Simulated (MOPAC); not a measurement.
# CH4ClSi (SMILES [CH2][SiH2]Cl) at AM1

What is the vertical ionisation energy of CH4ClSi at AM1? 

Program for the calculation: MOPAC 23.2.5.

8 further runs of the same task are left out: 8 set aside as unsound or not needed.

### Step 1. Starting point

CH4ClSi has 7 atoms, charge 0, and is taken as a doublet. SMILES: `[CH2][SiH2]Cl`. The shape was relaxed beforehand at AM1. This is one conformer, not always the lowest.

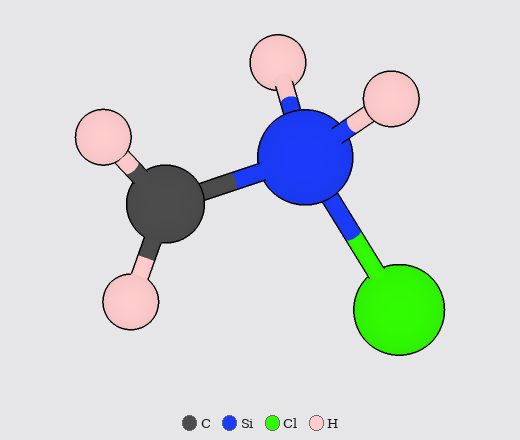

The structure, seen from a chosen angle (carbon dark grey, silicon blue, chlorine green, hydrogen pink).

### Step 2. Vibrational wavenumbers at AM1

Input file run.mop:

```
AM1 DOUBLET THERMO FORCE AUX(PRECISION=6) T=10M THREADS=1
CH4ClSi

C -0.903209 1 0.092079 1 -0.578740 1
Si 0.649691 1 -0.026549 1 0.190882 1
Cl 0.612262 1 -1.299206 1 1.843617 1
H -1.079170 1 0.712777 1 -1.461930 1
H -1.795897 1 -0.438173 1 -0.236802 1
H 1.092842 1 1.295558 1 0.636690 1
H 1.644240 1 -0.531111 1 -0.757452 1
```

Command:

```bash
$ mopac run.mop
```

run.out:

```text
MOPAC v23.2.5
AM1 CALCULATION RESULTS
[...]
           Empirical Formula: C H4 Si Cl  =     7 atoms
      MOLECULAR POINT GROUP   :   Cs
[...]
 DIPOLE           X         Y         Z       TOTAL
 POINT-CHG.    -0.169    -1.777     0.000     1.785
 HYBRID        -0.844     0.080     0.000     0.847
 SUM           -1.013    -1.697     0.000     1.976
          GRADIENT NORM =   0.01065
[...]
          ZERO POINT ENERGY      25.557 KCAL/MOL
[...]
 FREQUENCY           117.61         C 1 -- H 5         +48.3% (297.9%)      0.0%
[...]
 FREQUENCY           191.00         C 1 -- Si2         +35.8% (333.9%)      1.7%
[...]
 FREQUENCY          2215.54         Si2 -- H 6         +49.8% ( 71.1%)     98.6%
[...]
 FREQUENCY          2218.03         Si2 -- H 6         +49.9% ( 70.3%)     98.4%
[...]
 FREQUENCY          3182.95         C 1 -- H 4         +53.8% ( 75.4%)     97.9%
[...]
 FREQUENCY          3225.28         C 1 -- H 5         +54.5% ( 72.6%)     97.5%
[...]
   TEMP. (K)   PARTITION FUNCTION   H.O.F.    ENTHALPY  HEAT CAPACITY ENTROPY
                                   KCAL/MOL   CAL/MOLE    CAL/K/MOL  CAL/K/MOL
 298.00  VIB.     0.6061D+01                  1532.1858    11.1810     8.7223
         ROT.     0.5376D+05                   888.2803     2.9808    24.6258
         INT.     0.3258D+06                  2420.4661    14.1618    33.3482
         TRA.     0.6863D+27                  1480.4672     4.9680    39.0350
         TOT.                      -21.160    3900.9333    19.1299    72.3832
 200.00  VIB.     0.2679D+01                   625.5348     7.1851     5.0862
         ROT.     0.2956D+05                   596.1613     2.9808    23.4372
[...]
           FORCE CONSTANT IN CARTESIAN COORDINATES (Millidynes/A)
    ATOM   CHEMICAL       X               Y               Z
   NUMBER   SYMBOL  FORCE CONSTANT  FORCE CONSTANT  FORCE CONSTANT
      1       C        6.705888        7.829704        1.313880
      2      Si        4.457947        3.077034        4.004411
      3      Cl        0.386743        1.509418        0.141276
      4       H        2.108593        4.212361        0.148953
      5       H        2.212159        4.127254        0.146484
      6       H        0.564694        0.846955        1.918276
      7       H        0.564686        0.846927        1.918312
[...]
 * JOB ENDED NORMALLY *
[...]
```

Run time: 0.08 s. Hardware: 1 thread of Arm Neoverse V2, shared host.

### Step 3. The singlet cation: a single-point energy at AM1

Input file ch4clsi.mop:

```
CHARGE=1 1SCF DISP SINGLET AM1 AUX(PRECISION=6) T=10M THREADS=1
energy of CH4ClSi

C     -0.903209 +1     0.092079 +1    -0.578740 +1
Si     0.649691 +1    -0.026549 +1     0.190882 +1
Cl     0.612262 +1    -1.299206 +1     1.843617 +1
H     -1.079170 +1     0.712777 +1    -1.461930 +1
H     -1.795897 +1    -0.438173 +1    -0.236802 +1
H      1.092842 +1     1.295558 +1     0.636690 +1
H      1.644240 +1    -0.531111 +1    -0.757452 +1
```

Command:

```bash
$ mopac ch4clsi.mop
```

ch4clsi.out:

```text
MOPAC v23.2.5
AM1 CALCULATION RESULTS
[...]
           Empirical Formula: C H4 Si Cl  =     7 atoms
      MOLECULAR POINT GROUP   :   Cs
[...]
     SCF FIELD WAS ACHIEVED
[...]
                              SUM =        205.54154 KCAL/MOL = FINAL HEAT OF FORMATION
          TOTAL ENERGY            =       -631.09383 EV
          ELECTRONIC ENERGY       =      -1402.25409 EV
          CORE-CORE REPULSION     =        771.16026 EV
          COSMO AREA              =        111.28 SQUARE ANGSTROMS
          COSMO VOLUME            =         99.69 CUBIC ANGSTROMS
          IONIZATION POTENTIAL    =         16.426551 EV
          HOMO LUMO ENERGIES (EV) =        -16.427 -9.138
          NO. OF FILLED LEVELS    =          9
          MOLECULAR WEIGHT        =         79.5811         POINT GROUP:  Cs
[...]
                             CARTESIAN COORDINATES
   1    C       -0.903209000     0.092079000    -0.578740000
   2   Si        0.649691000    -0.026549000     0.190882000
   3   Cl        0.612262000    -1.299206000     1.843617000
   4    H       -1.079170000     0.712777000    -1.461930000
   5    H       -1.795897000    -0.438173000    -0.236802000
   6    H        1.092842000     1.295558000     0.636690000
   7    H        1.644240000    -0.531111000    -0.757452000
           Empirical Formula: C H4 Si Cl  =     7 atoms
      MOLECULAR POINT GROUP   :   Cs
[...]
              NET ATOMIC CHARGES AND DIPOLE CONTRIBUTIONS
  ATOM NO.   TYPE          CHARGE      No. of ELECS.   s-Pop       p-Pop
    1          C          -0.015510        4.0155     1.41064     2.60487
    2         Si           0.838803        3.1612     0.84137     2.31982
    3         Cl          -0.167301        7.1673     1.98333     5.18397
    4          H           0.190160        0.8098     0.80984
    5          H           0.194581        0.8054     0.80542
    6          H          -0.020353        1.0204     1.02035
    7          H          -0.020381        1.0204     1.02038
 DIPOLE           X         Y         Z       TOTAL
 POINT-CHG.    -2.487     3.792    -5.952     7.483
 HYBRID        -1.163     0.065    -0.545     1.286
 SUM           -3.651     3.857    -6.497     8.391
[...]
 * JOB ENDED NORMALLY *
[...]
```

It took 0.02 s on 1 thread of Arm Neoverse V2, shared host.

### Step 4. What came out

Level: AM1.

| quantity | value |
| --- | --- |
| run 2, AM1: heat of formation | -21.2 kcal/mol |
| run 2, AM1: lowest harmonic wavenumber | 118 cm⁻¹ |
| run 2, AM1: highest harmonic wavenumber | 3225 cm⁻¹ |
| run 2, AM1: zero-point energy | 106.9 kJ/mol |
| singlet cation: total energy | -23.19227 Eh |
| singlet cation: HOMO energy | -16.43 eV |
| singlet cation: LUMO energy | -9.14 eV |
| singlet cation: HOMO–LUMO gap | 7.29 eV |
| singlet cation: heat of formation | 205.5 kcal/mol |
| vertical ionisation energy (to the singlet cation) | 9.831 eV |

What this shows: The vertical ionisation energy comes to 9.83 eV (949 kJ/mol). Only the singlet of the ionised species was computed; a triplet could lie lower. All 15 modes (run 2, AM1) are real, so the shape is a minimum at this level.
